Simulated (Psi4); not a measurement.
# MgN2H4 (SMILES [NH2][Mg][NH2]) at UCCSD/6-311G

What is the vertical electron affinity of MgN2H4 at UCCSD/6-311G? 

The calculation is run with Psi4 1.11.

2 further runs of the same task are left out: 1 that didn't finish, 1 set aside as unsound or not needed.

## Step 1: The system as given

MgN2H4 has 7 atoms, charge 0, and is taken as a singlet. As SMILES, `[NH2][Mg][NH2]`. The shape is that of a PBE0-D4/def2-TZVP optimisation.

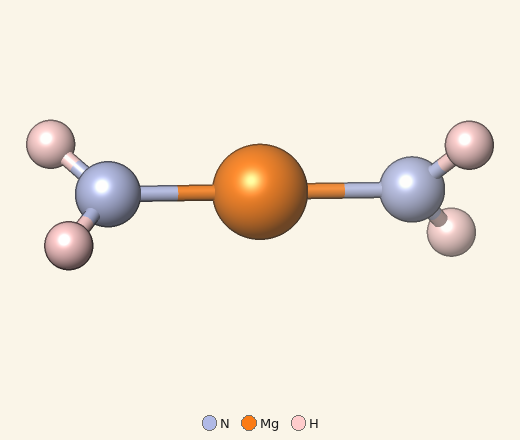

The structure, seen from a chosen angle (nitrogen light blue, magnesium orange, hydrogen pink).

## Step 2: A single-point energy at UCCSD/6-311G

The input, h4mgn2.json:

```json
{
 "schema_name": "qcschema_input",
 "schema_version": 1,
 "molecule": {
  "schema_name": "qcschema_molecule",
  "schema_version": 2,
  "symbols": ["N", "Mg", "N", "H", "H", "H", "H"],
  "geometry": [-2.96157878, -0.0634948, -1.96947257, 0.01662959, -0.01814137, -0.01266117, 2.99464899, 0.02683411, 1.94471715, -4.3690468, -1.34491808, -1.86062434, -3.44761634, 1.18920465, -3.32194955, 4.64400195, -0.82883388, 1.51763905, 3.23842366, 0.91103696, 3.61599094],
  "molecular_charge": 0,
  "molecular_multiplicity": 1,
  "fix_symmetry": "c1"
 },
 "driver": "energy",
 "model": {
  "method": "ccsd",
  "basis": "6-311G"
 },
 "keywords": {
  "reference": "uhf",
  "scf_type": "pk",
  "freeze_core": true
 }
}
```

Started as:

```sh
psi4 --qcschema h4mgn2.json -n 1 --memory 1600MB
```

stdout:

```text
[...]
  Running in c1 symmetry.
[...]
  Nuclear repulsion =   82.815358376368039
[...]
  Multiplicity = 1
[...]
  Nalpha       = 15
  Nbeta        = 15
[...]
    Number of basis functions: 59
[...]
   @UHF iter   1:  -310.54959816688944   -9.97167e-01   1.42351e-02 ADIIS/DIIS
[...]
   @UHF iter  10:  -310.85607969179836   -2.61480e-12   6.82181e-09 DIIS
[...]
   @S^2 Observed:                0.000000000E+00
[...]
    Orbital Energies [Eh]
    ---------------------
    Alpha Occupied:
       1A    -49.002113     2A    -15.473623     3A    -15.473616
       4A     -3.738319     5A     -2.261215     6A     -2.261210
       7A     -2.259903     8A     -1.051624     9A     -1.048837
      10A     -0.581906    11A     -0.581898    12A     -0.495873
      13A     -0.464952    14A     -0.346042    15A     -0.345975
    Alpha Virtual:
      16A      0.058813    17A      0.077071    18A      0.077200
      19A      0.100860    20A      0.213546    21A      0.213733
      22A      0.232646    23A      0.270607    24A      0.270830
      25A      0.288894    26A      0.289450    27A      0.415519
[...]
  @UHF Final Energy:  -310.85607969179836
   => Energetics <=
    Nuclear Repulsion Energy =             82.8153583763680388
    One-Electron Energy =                -596.5686645172636418
    Two-Electron Energy =                 202.8972264490972179
    Total Energy =                       -310.8560796917983566
  UHF NO Occupations:
  HONO-2 :   13  A 2.0000000
  HONO-1 :   14  A 2.0000000
[...]
 Multipole Moments:
 ------------------------------------------------------------------------------------
     Multipole            Electronic (a.u.)      Nuclear  (a.u.)        Total (a.u.)
 ------------------------------------------------------------------------------------
 L = 1.  Multiply by 2.5417464519 to convert [e a0] to [Debye]
 Dipole X            :          0.0002367           -0.0002537           -0.0000170
 Dipole Y            :          0.0004667           -0.0002465            0.0002202
 Dipole Z            :         -0.0006504            0.0005002           -0.0001502
 Magnitude           :                                                    0.0002671
[...]
      * MP2 total energy                      = -311.122120854808827
[...]
      * CCSD total energy                     = -311.139278409647261
[...]
```

The result, in JSON:

```text
{
 "driver": "energy",
 "model": {
  "method": "ccsd",
  "basis": "6-311G"
 },
 "success": true,
 "return_result": -311.13927840964726,
 "properties": {
  "calcinfo_nbasis": 59,
  "calcinfo_nmo": 59,
  "calcinfo_nalpha": 15,
  "calcinfo_nbeta": 15,
  "calcinfo_natom": 7,
  "nuclear_repulsion_energy": 82.81535837636804,
  "return_energy": -311.13927840964726,
  "scf_one_electron_energy": -596.5686645172636,
  "scf_two_electron_energy": 202.89722644909722,
  "scf_dipole_moment": [-1.703831734206629e-05, 0.00022022954637981873, -0.00015022087671474893],
  "scf_total_energy": -310.85607969179836,
  "scf_iterations": 10,
  "mp2_same_spin_correlation_energy": -0.061711385365933326,
  "mp2_opposite_spin_correlation_energy": -0.2043297776451776,
  "mp2_singles_energy": -2.6839178216893074e-27,
  "mp2_doubles_energy": -0.2660411630111109,
  "mp2_correlation_energy": -0.2660411630111109,
  "mp2_total_energy": -311.1221208548088,
  "ccsd_same_spin_correlation_energy": -0.04979327589300047,
  "ccsd_opposite_spin_correlation_energy": -0.2334054419565165,
  "ccsd_singles_energy": -1.204172736271949e-16,
  "ccsd_doubles_energy": -0.28319871784951695,
  "ccsd_correlation_energy": -0.2831987178495171,
  "ccsd_total_energy": -311.13927840964726,
  "ccsd_iterations": 14
 }
}
```

It took 5.4 s on 1 thread of Intel Xeon 6975P-C (Granite Rapids), shared host; peak memory 0.27 GiB.

## Step 3: The doublet anion, same level

The input, run.py:

```python
import psi4

psi4.set_memory(1600000000)
psi4.set_num_threads(1)
psi4.set_output_file('h4mgn2.out', False)

mol = psi4.geometry("""
-1 2
N     -1.567200    -0.033600    -1.042200
Mg     0.008800    -0.009600    -0.006700
N      1.584700     0.014200     1.029100
H     -2.312000    -0.711700    -0.984600
H     -1.824400     0.629300    -1.757900
H      2.457500    -0.438600     0.803100
H      1.713700     0.482100     1.913500
symmetry c1
""")

psi4.set_options({
    'basis': '6-311G',
    'reference': 'uhf',
    'scf_type': 'pk',
    'freeze_core': True,
})

result, w = psi4.energy("ccsd", return_wfn=True)
print(f'ccsd energy: {result:.10f} Eh')
```

Started as:

```sh
python run.py
```

h4mgn2.out:

```text
[...]
  Running in c1 symmetry.
[...]
  Nuclear repulsion =   82.815358304489862
[...]
  Multiplicity = 2
[...]
  Nalpha       = 16
  Nbeta        = 15
[...]
    Number of basis functions: 59
[...]
   @UHF iter   1:  -310.41464234324496   -8.62211e-01   1.53993e-02 DIIS/ADIIS
[...]
   @UHF iter  17:  -310.80293920971002   -2.82512e-11   4.91692e-09 DIIS
[...]
   @S^2 Observed:                7.584321726E-01
[...]
    Orbital Energies [Eh]
    ---------------------
    Alpha Occupied:
       1A    -48.793222     2A    -15.294403     3A    -15.294399
       4A     -3.528766     5A     -2.050732     6A     -2.050727
       7A     -2.050404     8A     -0.878482     9A     -0.875947
      10A     -0.406966    11A     -0.406957    12A     -0.317977
      13A     -0.289925    14A     -0.160718    15A     -0.160633
      16A      0.046881
    Alpha Virtual:
      17A      0.200552    18A      0.200688    19A      0.224183
      20A      0.374424    21A      0.376454    22A      0.376624
      23A      0.415096    24A      0.415304    25A      0.430110
[...]
  @UHF Final Energy:  -310.80293920971002
   => Energetics <=
    Nuclear Repulsion Energy =             82.8153583044898625
    One-Electron Energy =                -602.1801900225680129
    Two-Electron Energy =                 208.5618925083680892
    Total Energy =                       -310.8029392097100185
  UHF NO Occupations:
  HONO-2 :   14  A 1.9981021
  HONO-1 :   15  A 1.9980919
[...]
 Multipole Moments:
 ------------------------------------------------------------------------------------
     Multipole            Electronic (a.u.)      Nuclear  (a.u.)        Total (a.u.)
 ------------------------------------------------------------------------------------
 L = 1.  Multiply by 2.5417464519 to convert [e a0] to [Debye]
 Dipole X            :         -0.0011297           -0.0002537           -0.0013834
 Dipole Y            :         -0.0019930           -0.0002465           -0.0022394
 Dipole Z            :          0.0017167            0.0005002            0.0022168
 Magnitude           :                                                    0.0034414
[...]
      * MP2 total energy                      = -311.076535275297260
[...]
      * CCSD total energy                     = -311.095125626167260
```

On the terminal:

```text
ccsd energy: -311.0951256262 Eh
```

Wall time 6.9 s (1 thread of Intel Xeon 6975P-C (Granite Rapids), shared host); peak memory 0.27 GiB.

## Step 4: Results

At UCCSD/6-311G, 7 core orbitals frozen:

```
                                                                 quantity          value
                                             singlet MgN2H4: total energy  -311.13928 Eh
                      singlet MgN2H4: HOMO energy (Hartree–Fock orbitals)       -9.41 eV
                      singlet MgN2H4: LUMO energy (Hartree–Fock orbitals)        1.60 eV
                    singlet MgN2H4: HOMO–LUMO gap (Hartree–Fock orbitals)       11.01 eV
              singlet MgN2H4: correlation energy (7 core orbitals frozen)     -283.2 mEh
                                            singlet MgN2H4: T1 diagnostic          0.027
                                              doublet anion: total energy  -311.09513 Eh
doublet anion: HOMO energy (Hartree–Fock orbitals) (highest over α and β)        1.28 eV
 doublet anion: LUMO energy (Hartree–Fock orbitals) (lowest over α and β)        5.46 eV
               doublet anion: correlation energy (7 core orbitals frozen)     -292.2 mEh
                         doublet anion: ⟨S²⟩ of the reference determinant          0.758
                                             doublet anion: T1 diagnostic          0.033
                        vertical electron affinity (to the doublet anion)      -1.201 eV
```

The anion lies 1.20 eV (28 kcal/mol) above the neutral: the electron isn't bound at this level, and such a value depends on the basis. Without diffuse functions anions come out too high. The T1 diagnostic (singlet MgN2H4) of 0.027 is above the customary mark for such species, so a single reference may not serve. The HOMO (doublet anion) lies at positive energy, 1.28 eV: the electron is unbound at this level or held by a compact basis; values depend on the basis.
